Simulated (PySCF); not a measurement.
## Atomic calculation for Ga²⁺

Ga²⁺, configuration 1s2 2s2 2p6 3s2 3p6 3d10 4s1, multiplicity 2. Computed at this level: unrestricted HF, aug-cc-pVDZ-PP with ECP10, scalar-relativistic core potential (PySCF).

**Summary**

```tsv
quantity	value
outcome	converged
total energy (valence electrons, under a core potential)	−257.398857 hartree
⟨S²⟩	0.750
SCF iterations	7
hardware	1 thread of AMD EPYC, 54 GiB of memory available, shared host
```

**Remarks**

Limits: level shift left on, which raises the virtual orbital energies.

**Input file**
```python
from pyscf import gto, scf, dft, mp, cc
import basis_set_exchange as bse
txt = bse.get_basis("aug-cc-pVDZ-PP", elements=["Ga"], fmt="nwchem", header=False)
cut = txt.index("\nECP")
mol = gto.M(atom="Ga 0 0 0", charge=2, spin=1, symmetry="D2h",
            basis=gto.basis.parse(txt[:cut]),
            ecp={"Ga": gto.basis.parse_ecp(txt[cut:])})
mf = scf.UHF(mol)
mf.irrep_nelec = {'Ag': (4, 3), 'B1g': (1, 1), 'B2g': (1, 1), 'B3g': (1, 1), 'B1u': (1, 1), 'B2u': (1, 1), 'B3u': (1, 1)}
mf.kernel()
```

The script is an equivalent of what the driver set up; the driver computed the properties (radii, ⟨L²⟩, response) afterwards. It also set what the script leaves out: max_cycle = 50, level_shift = 0.1, guess = 1e. It held the occupations shell by shell, which the script's counts by irreducible representation don't always enforce.

The run was one of a batch that the task file lists, launched with:
```bash
OMP_NUM_THREADS=1 python <driver script> TASK.json OUT
```

**The program's output (extracts)**
```
damping factor = 0
level_shift factor = 0.1
DIIS = <class 'pyscf.scf.diis.CDIIS'>
diis_start_cycle = 1
diis_space = 10
diis_damp = 0
SCF conv_tol = 1e-09
SCF conv_tol_grad = None
number electrons alpha = 10  beta = 9
irrep_nelec {'Ag': (4, 3), 'B1g': (1, 1), 'B2g': (1, 1), 'B3g': (1, 1), 'B1u': (1, 1), 'B2u': (1, 1), 'B3u': (1, 1)}
alpha HOMO (Ag) = -1.00887971530581  LUMO (B3u) = -0.370657718860396
  HOMO = -1.00887971531  LUMO = -0.539529032748  gap/eV = 12.77168
cycle= 1 E= -257.386106517693  delta_E= -0.909  |g|= 0.124  |ddm|= 3.83
alpha HOMO (Ag) = -1.08676023129625  LUMO (B3u) = -0.398497986704688
  HOMO = -1.0867602313  LUMO = -0.566036066545  gap/eV = 14.16963
cycle= 2 E= -257.397578295246  delta_E= -0.0115  |g|= 0.0303  |ddm|= 0.781
alpha HOMO (Ag) = -1.09477941470891  LUMO (B3u) = -0.409251041188063
  HOMO = -1.09477941471  LUMO = -0.578291687607  gap/eV = 14.05435
cycle= 3 E= -257.398733698228  delta_E= -0.00116  |g|= 0.00904  |ddm|= 0.235
alpha HOMO (Ag) = -1.09368126103789  LUMO (B2u) = -0.411648655629072
  HOMO = -1.09368126104  LUMO = -0.580854721134  gap/eV = 13.95472
cycle= 4 E= -257.39885427802  delta_E= -0.000121  |g|= 0.00124  |ddm|= 0.0869
alpha HOMO (Ag) = -1.09352998828437  LUMO (B3u) = -0.411848005402555
  HOMO = -1.09352998828  LUMO = -0.581154025203  gap/eV = 13.94246
cycle= 5 E= -257.398856587655  delta_E= -2.31e-06  |g|= 0.000144  |ddm|= 0.011
alpha HOMO (Ag) = -1.09353748968376  LUMO (B3u) = -0.411852381729043
  HOMO = -1.09353748968  LUMO = -0.58115870268  gap/eV = 13.94254
cycle= 6 E= -257.398856620209  delta_E= -3.26e-08  |g|= 1.67e-05  |ddm|= 0.00102
alpha HOMO (Ag) = -1.09353629242378  LUMO (B2u) = -0.411853104418024
  HOMO = -1.09353629242  LUMO = -0.581160050199  gap/eV = 13.94247
cycle= 7 E= -257.398856620652  delta_E= -4.43e-10  |g|= 1.93e-06  |ddm|= 9.17e-05
converged SCF energy = -257.398856620652  <S^2> = 0.75024069  2S+1 = 2.0002407
```

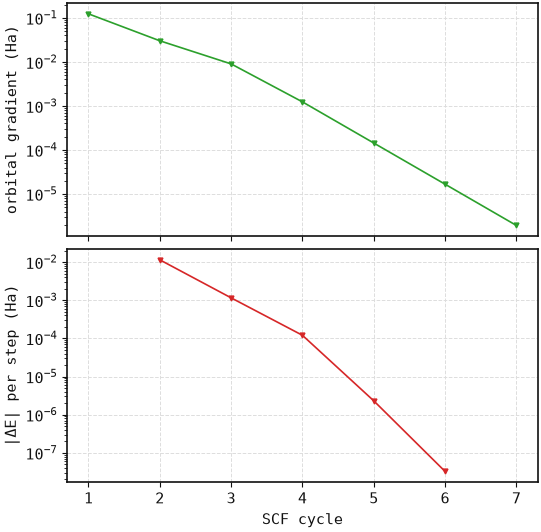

**Figure 1.** Convergence: orbital gradient and change of the energy from step to step (the smallest changes aren't drawn) against the SCF cycle. The residual falls at every step. It goes from 0.12 to 1.9×10⁻⁶ in 7 steps.

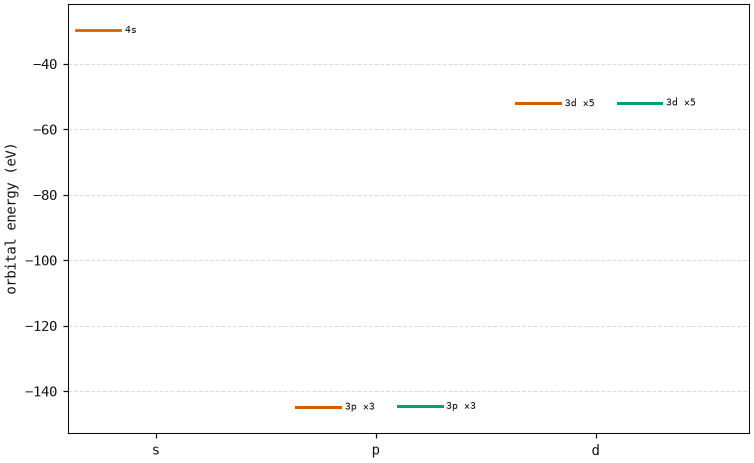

**Figure 2.** Orbital energies of the mean field, from the top down to −144.9 eV, by angular momentum, α spin at the left of each column and β at the right; ×n counts the orbitals under one label. The highest filled orbital is 4s α at −29.8 eV, the lowest empty one s β at −15.8 eV.

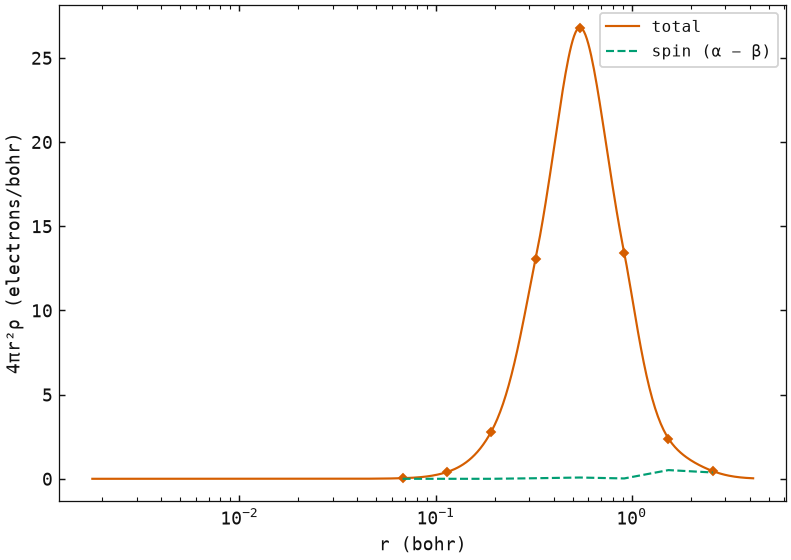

**Figure 3.** Spherically averaged radial density 4πr²ρ of the mean field (valence electrons alone, under a core potential) and its spin part; markers are the stored points, which are sparse, and the line is a monotone interpolation between them. The largest stored value is 26.8 electrons/bohr at r = 0.54 bohr. Root-mean-square radii of the shells: 3s 0.701, 3p 0.738, 3d 0.883, 4s 2.29 bohr.

Cost: the PySCF run behind this took 0.08 s of wall time on one thread of AMD EPYC 9R14. The machine was shared, so the time is rough. Work shared with other runs, such as the integrals, isn't counted.
